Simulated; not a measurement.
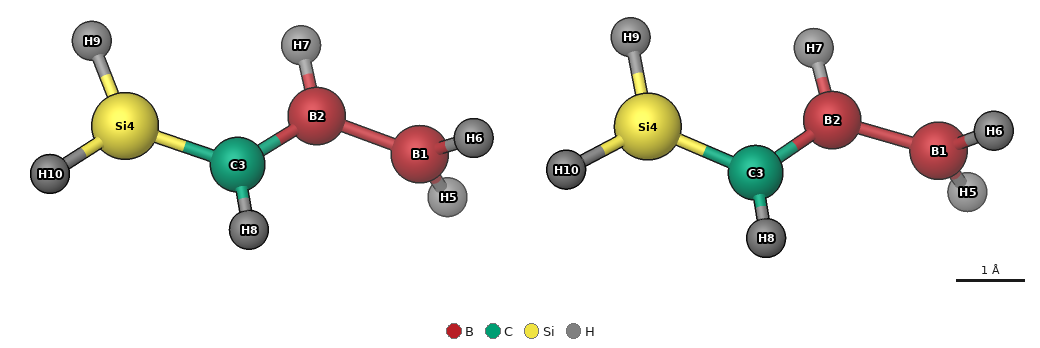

Two geometries of CH6B2Si, drawn at one scale. One is the start of a relaxation, the other its converged end. A ball-and-stick model, seen from a free direction.

Theory: RKS PBE0-D4/6-31G. Set-up: no spin polarisation; force threshold 0.015 eV/Å; at most 40 steps.

Q: Which geometry has the lower energy?

A: The right one is the relaxed one. The run was meant to prepare an end point of a later path (torsion) calculation, from a guessed geometry; whether the relaxed structure still is that end point isn't judged here. Over 9 geometry steps the energy falls by 2.70 kcal/mol. The largest force component goes from 0.86 to 0.012 eV/Å. The atom that moves furthest after the best rigid fit is H9 (0.30 Å). Largest moves by element: H 0.30 Å, C 0.14 Å, B 0.10 Å, Si 0.04 Å. Some distances before and after: Si4–H10 1.461 → 1.500 Å, Si4–H9 1.466 → 1.494 Å, B1–H5 1.177 → 1.205 Å, B2–H7 1.187 → 1.214 Å. Bond angles that change, for instance: B2–C3–Si4 126.4° → 119.0°, H9–Si4–H10 108.5° → 114.2°, C3–Si4–H9 125.9° → 120.5°.

Time and hardware: the PBE0-D4/6-31G relaxation behind this (10 atoms in its input) took 27 s of wall time on one thread of Arm Neoverse V1, with a peak memory of 0.13 GiB. The host was shared, and the program was a development build.
